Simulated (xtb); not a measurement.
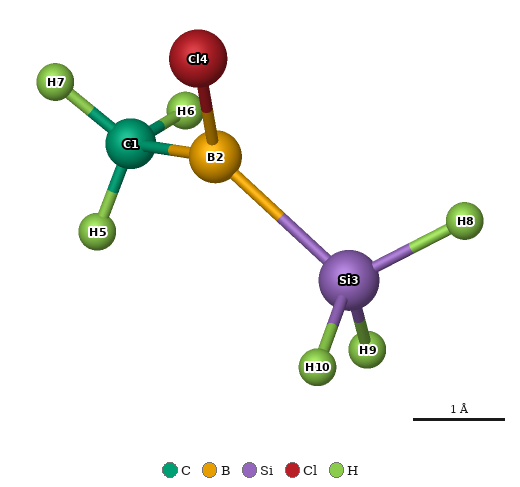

Figure 1. The structure as given in the input (ball-and-stick view, seen at a tilt; atoms are numbered from 1 in the order of the input).

## Run report: CH6BClSi, geometry relaxation (part 1 of 4)

System: CH6BClSi, SMILES CB([SiH3])Cl.
Method: GFN2-xTB (xtb 6.7.1).

The geometry comes from this level: PBE0-D4/def2-TZVP.

Input file (struc.xyz):
```
10

C     -0.58840     1.31550    -0.66340
B     -0.31040    -0.20680    -0.54080
Si     0.76790    -1.06590     0.94430
Cl    -0.96760    -1.30710    -1.74520
H      0.32340     1.89830    -0.49470
H     -1.25850     1.59900     0.16060
H     -1.05230     1.62090    -1.60240
H      0.00300    -2.17940     1.56940
H      1.14630    -0.09320     2.00730
H      2.01990    -1.63250     0.36770
```

Launched with:
```bash
xtb -o vtight --gfn2 --uhf 0 --parallel 1 -- struc.xyz > struc.out
```

Output:
```
* xtb version 6.7.1
   ID    Z sym.   atoms
    1    6 C      1
    2    5 B      2
    3   14 Si     3
    4   17 Cl     4
    5    1 H      5-10

           -------------------------------------------------
          |                Calculation Setup                |
           -------------------------------------------------

          program call               : xtb -o vtight --gfn2 --uhf 0 --parallel 1 -- struc.xyz
          coordinate file            : struc.xyz
          omp threads                :                     1

           -------------------------------------------------
          |                 G F N 2 - x T B                 |
           -------------------------------------------------

      * Hamiltonian:
        H0-scaling (s, p, d)           1.850000    2.230000    2.230000
        zeta-weighting                 0.500000
      * Dispersion:
        s8                             2.700000
        a1                             0.520000
        a2                             5.000000
        s9                             5.000000
      * Repulsion:
        kExp                           1.500000    1.000000
        rExp                           1.000000
      * Coulomb:
        alpha                          2.000000
        third order                    shell-resolved
        anisotropic                    true
        a3                             3.000000
        a5                             4.000000
        cn-shift                       1.200000
        cn-exp                         4.000000
        max-rad                        5.000000

          ...................................................
          :                      SETUP                      :
          :.................................................:
          :  # basis functions                  34          :
          :  # atomic orbitals                  32          :
          :  # shells                           16          :
          :  # electrons                        24          :
          :  max. iterations                   250          :
          :  Hamiltonian                  GFN2-xTB          :
          :  restarted?                      false          :
          :  GBSA solvation                  false          :
          :  PC potential                    false          :
          :  electronic temp.          300.0000000     K    :
          :  accuracy                    1.0000000          :
          :  -> integral cutoff          0.2500000E+02      :
          :  -> integral neglect         0.1000000E-07      :
          :  -> SCF convergence          0.1000000E-05 Eh   :
          :  -> wf. convergence          0.1000000E-03 e    :
          :  Broyden damping             0.4000000          :
          :  net charge                          0          :
          :  unpaired electrons                  0          :
          ...................................................

 iter      E             dE          RMSdq      gap      omega  full diag
   1    -12.5497031 -0.125497E+02  0.692E+00    3.81       0.0  T
   2    -12.6991618 -0.149459E+00  0.621E+00    1.95       1.0  T
   3    -12.8034456 -0.104284E+00  0.302E+00    2.90       1.0  T
   4    -12.7892608  0.141847E-01  0.231E+00    2.49       1.0  T
   5    -12.8145863 -0.253254E-01  0.827E-01    2.78       1.0  T
   6    -12.8157940 -0.120771E-02  0.224E-01    2.86       1.0  T
   7    -12.8157279  0.660446E-04  0.136E-01    2.86       1.0  T
   8    -12.8158503 -0.122425E-03  0.357E-02    2.87       1.0  T
   9    -12.8158528 -0.249147E-05  0.125E-02    2.88       2.5  T
  10    -12.8158532 -0.376702E-06  0.779E-03    2.88       4.1  T
  11    -12.8158533 -0.744901E-07  0.572E-03    2.88       5.5  T
  12    -12.8158534 -0.124076E-06  0.125E-03    2.88      25.4  T
  13    -12.8158534  0.204761E-07  0.172E-03    2.88      18.4  T
  14    -12.8158534 -0.232821E-07  0.164E-04    2.88     193.2  T
  15    -12.8158534 -0.250520E-10  0.100E-04    2.88     314.8  T

   *** convergence criteria satisfied after 15 iterations ***

         #    Occupation            Energy/Eh            Energy/eV
      -------------------------------------------------------------
         1        2.0000           -1.0416284             -28.3442
       ...           ...                  ...                  ...
         6        2.0000           -0.4825850             -13.1318
         7        2.0000           -0.4583227             -12.4716
         8        2.0000           -0.4365682             -11.8796
         9        2.0000           -0.4259594             -11.5909
        10        2.0000           -0.4232681             -11.5177
        11        2.0000           -0.4229930             -11.5102
        12        2.0000           -0.3730311             -10.1507 (HOMO)
        13                         -0.2672141              -7.2713 (LUMO)
        14                         -0.1777805              -4.8377
        15                         -0.1673463              -4.5537
        16                         -0.1623717              -4.4184
        17                         -0.0922406              -2.5100
       ...                                ...                  ...
        32                          0.6485401              17.6477
      -------------------------------------------------------------
                  HL-Gap            0.1058170 Eh            2.8794 eV
             Fermi-level           -0.3201226 Eh           -8.7110 eV

 SCC (total)                   0 d,  0 h,  0 min,  0.016 sec
 SCC setup                      ...        0 min,  0.000 sec (  1.082%)
 Dispersion                     ...        0 min,  0.000 sec (  0.508%)
 classical contributions        ...        0 min,  0.000 sec (  0.175%)
 integral evaluation            ...        0 min,  0.002 sec ( 12.905%)
 iterations                     ...        0 min,  0.009 sec ( 57.523%)
 molecular gradient             ...        0 min,  0.004 sec ( 26.340%)
 printout                       ...        0 min,  0.000 sec (  1.273%)

         :::::::::::::::::::::::::::::::::::::::::::::::::::::
         ::                     SUMMARY                     ::
         :::::::::::::::::::::::::::::::::::::::::::::::::::::
         :: total energy             -12.719994705706 Eh    ::
         :: gradient norm              0.032864099521 Eh/a0 ::
         :: HOMO-LUMO gap              2.879427014656 eV    ::
         ::.................................................::
         :: SCC energy               -12.815844890414 Eh    ::
         :: -> isotropic ES            0.032725732608 Eh    ::
         :: -> anisotropic ES          0.003618168020 Eh    ::
         :: -> anisotropic XC          0.003950284898 Eh    ::
         :: -> dispersion             -0.005697219656 Eh    ::
         :: repulsion energy           0.095850184708 Eh    ::
         :: add. restraining           0.000000000000 Eh    ::
         :: total charge              -0.000000000000 e     ::
         :::::::::::::::::::::::::::::::::::::::::::::::::::::

      -----------------------------------------------------------
     |                   =====================                   |
     |                        A N C O P T                        |
     |                   =====================                   |
     |               Approximate Normal Coordinate               |
     |                Rational Function Optimizer                |
      -----------------------------------------------------------
      -----------------------------------------------------------
     |                   =====================                   |
     |                        A N C O P T                        |
     |                   =====================                   |
     |               Approximate Normal Coordinate               |
     |                Rational Function Optimizer                |
      -----------------------------------------------------------

          ...................................................
          :                      SETUP                      :
          :.................................................:
          :   optimization level         verytight          :
          :   max. optcycles                   200          :
          :   ANC micro-cycles                  20          :
          :   degrees of freedom                24          :
          :.................................................:
          :   RF solver                   davidson          :
          :   write xtbopt.log                true          :
          :   linear?                        false          :
          :   energy convergence         0.1000000E-06 Eh   :
          :   grad. convergence          0.2000000E-03 Eh/α :
          :   maxmium RF displ.          1.0000000          :
          :   Hlow (freq-cutoff)         0.1000000E-01      :
          :   Hmax (freq-cutoff)         5.0000000          :
          :   S6 in model hess.         20.0000000          :
          ...................................................

generating ANC from exact Hessian ...
Using Lindh-Hessian (1995)
 Shifting diagonal of input Hessian by    9.1993992101115328E-003
 Lowest  eigenvalues of input Hessian
    0.000000    0.000000    0.000000    0.000000    0.000000    0.000000
    0.010000    0.012134    0.012730    0.016262    0.018394    0.021741
    0.023340    0.028534    0.029988    0.035417    0.074818    0.085870
 Highest eigenvalues
    0.527925    0.534726    0.901557    1.035085    1.120898    1.166468

........................................................................
.............................. CYCLE    1 ..............................
........................................................................

 iter      E             dE          RMSdq      gap      omega  full diag
   1    -12.8158534 -0.128159E+02  0.613E-05    2.88       0.0  T
   2    -12.8158534 -0.870060E-11  0.413E-05    2.88     766.0  T
   3    -12.8158534 -0.164810E-10  0.153E-05    2.88    2065.4  T
     SCC iter.                  ...        0 min,  0.003 sec
     gradient                   ...        0 min,  0.004 sec
 * total energy  :   -12.7199947 Eh     change       -0.5018208E-11 Eh
   gradient norm :     0.0328638 Eh/α   predicted     0.0000000E+00 (-100.00%)
   displ. norm   :     0.1925243 α      lambda       -0.3255015E-02
   maximum displ.:     0.1085619 α      in ANC's #6, #5, #16, ...

........................................................................
.............................. CYCLE    2 ..............................
........................................................................

 iter      E             dE          RMSdq      gap      omega  full diag
   1    -12.8230205 -0.128230E+02  0.532E-01    2.90       0.0  T
   2    -12.8230434 -0.228705E-04  0.341E-01    2.90       1.0  T
   3    -12.8230295  0.138696E-04  0.621E-02    2.91       1.0  T
   4    -12.8230475 -0.180092E-04  0.291E-02    2.90       1.1  T
   5    -12.8230506 -0.309230E-05  0.170E-02    2.90       1.9  T
   6    -12.8230511 -0.488252E-06  0.798E-03    2.90       4.0  T
   7    -12.8230513 -0.129567E-06  0.553E-03    2.90       5.7  T
   8    -12.8230513 -0.780503E-07  0.354E-03    2.90       8.9  T
   9    -12.8230514 -0.370097E-07  0.808E-04    2.90      39.1  T
  10    -12.8230514 -0.124249E-08  0.297E-04    2.90     106.5  T
     SCC iter.                  ...        0 min,  0.006 sec
     gradient                   ...        0 min,  0.004 sec
 * total energy  :   -12.7219361 Eh     change       -0.1941425E-02 Eh
   gradient norm :     0.0160252 Eh/α   predicted    -0.1687832E-02 ( -13.06%)
   displ. norm   :     0.0868102 α      lambda       -0.6729190E-03
   maximum displ.:     0.0419894 α      in ANC's #16, #10, #3, ...

........................................................................
.............................. CYCLE    3 ..............................
........................................................................

 iter      E             dE          RMSdq      gap      omega  full diag
   1    -12.8265136 -0.128265E+02  0.198E-01    2.90       0.0  T
   2    -12.8265262 -0.125691E-04  0.123E-01    2.91       1.0  T
   3    -12.8265177  0.849315E-05  0.660E-02    2.90       1.0  T
   4    -12.8265300 -0.123395E-04  0.203E-02    2.91       1.6  T
   5    -12.8265312 -0.115699E-05  0.146E-02    2.91       2.2  T
   6    -12.8265317 -0.540665E-06  0.844E-03    2.91       3.7  T
   7    -12.8265320 -0.260105E-06  0.471E-03    2.91       6.7  T
   8    -12.8265320 -0.522972E-07  0.299E-03    2.91      10.6  T
   9    -12.8265321 -0.187035E-07  0.663E-04    2.91      47.7  T
  10    -12.8265321 -0.642721E-09  0.262E-04    2.91     120.9  T
     SCC iter.                  ...        0 min,  0.006 sec
     gradient                   ...        0 min,  0.004 sec
 * total energy  :   -12.7222762 Eh     change       -0.3400415E-03 Eh
   gradient norm :     0.0083501 Eh/α   predicted    -0.3389955E-03 (  -0.31%)
   displ. norm   :     0.0343418 α      lambda       -0.1168414E-03
   maximum displ.:     0.0241832 α      in ANC's #3, #7, #5, ...

........................................................................
.............................. CYCLE    4 ..............................
........................................................................

 iter      E             dE          RMSdq      gap      omega  full diag
   1    -12.8263409 -0.128263E+02  0.641E-02    2.91       0.0  T
   2    -12.8263426 -0.178626E-05  0.391E-02    2.91       1.0  T
   3    -12.8263427 -0.719703E-07  0.132E-02    2.91       2.4  T
   4    -12.8263428 -0.499502E-07  0.745E-03    2.91       4.2  T
   5    -12.8263430 -0.245228E-06  0.382E-03    2.91       8.3  T
   6    -12.8263430 -0.324671E-07  0.252E-03    2.91      12.5  T
   7    -12.8263431 -0.184113E-07  0.144E-03    2.91      22.0  T
   8    -12.8263431 -0.754558E-08  0.804E-04    2.91      39.3  T
   9    -12.8263431 -0.182798E-08  0.160E-04    2.91     197.1  T
     SCC iter.                  ...        0 min,  0.006 sec
     gradient                   ...        0 min,  0.004 sec
 * total energy  :   -12.7223581 Eh     change       -0.8193909E-04 Eh
   gradient norm :     0.0044141 Eh/α   predicted    -0.5849036E-04 ( -28.62%)
   displ. norm   :     0.0408529 α      lambda       -0.7391500E-04
   maximum displ.:     0.0333188 α      in ANC's #3, #6, #24, ...

........................................................................
.............................. CYCLE    5 ..............................
........................................................................

 iter      E             dE          RMSdq      gap      omega  full diag
   1    -12.8259378 -0.128259E+02  0.552E-02    2.91       0.0  T
   2    -12.8259400 -0.219839E-05  0.337E-02    2.91       1.0  T
   3    -12.8259403 -0.300627E-06  0.142E-02    2.92       2.2  T
   4    -12.8259404 -0.490598E-07  0.721E-03    2.91       4.4  T
   5    -12.8259406 -0.161563E-06  0.544E-03    2.92       5.8  T
   6    -12.8259406 -0.803653E-07  0.364E-03    2.92       8.7  T
   7    -12.8259407 -0.508565E-07  0.139E-03    2.92      22.8  T
   8    -12.8259407 -0.776833E-08  0.583E-04    2.92      54.3  T
   9    -12.8259407 -0.449926E-09  0.142E-04    2.92     222.1  T
     SCC iter.                  ...        0 min,  0.006 sec
     gradient                   ...        0 min,  0.004 sec
 * total energy  :   -12.7223891 Eh     change       -0.3096755E-04 Eh
   gradient norm :     0.0013687 Eh/α   predicted    -0.3701802E-04 (  19.54%)
   displ. norm   :     0.0273740 α      lambda       -0.1365899E-04
   maximum displ.:     0.0147130 α      in ANC's #7, #3, #8, ...

........................................................................
.............................. CYCLE    6 ..............................
........................................................................

 iter      E             dE          RMSdq      gap      omega  full diag
   1    -12.8259824 -0.128260E+02  0.646E-02    2.92       0.0  T
   2    -12.8259826 -0.115974E-06  0.412E-02    2.92       1.0  T
   3    -12.8259825  0.103818E-06  0.621E-03    2.92       5.1  T
   4    -12.8259826 -0.195443E-06  0.280E-03    2.92      11.3  T
   5    -12.8259827 -0.694017E-08  0.163E-03    2.92      19.4  T
   6    -12.8259827 -0.628178E-08  0.101E-03    2.92      31.3  T
   7    -12.8259827 -0.304330E-08  0.589E-04    2.92      53.7  T
   8    -12.8259827 -0.105192E-08  0.324E-04    2.92      97.7  T
     SCC iter.                  ...        0 min,  0.005 sec
     gradient                   ...        0 min,  0.004 sec
 * total energy  :   -12.7223896 Eh     change       -0.5356567E-06 Eh
   gradient norm :     0.0011851 Eh/α   predicted    -0.6830802E-05 (1175.22%)
   displ. norm   :     0.0138720 α      lambda       -0.8047332E-05
   maximum displ.:     0.0079548 α      in ANC's #7, #8, #4, ...
```

Cost: the xtb run behind this (10 atoms in its input) needed 0.31 s on one thread of Intel Xeon at 2.5 GHz (Skylake/Cascade Lake). The host was shared with other jobs.
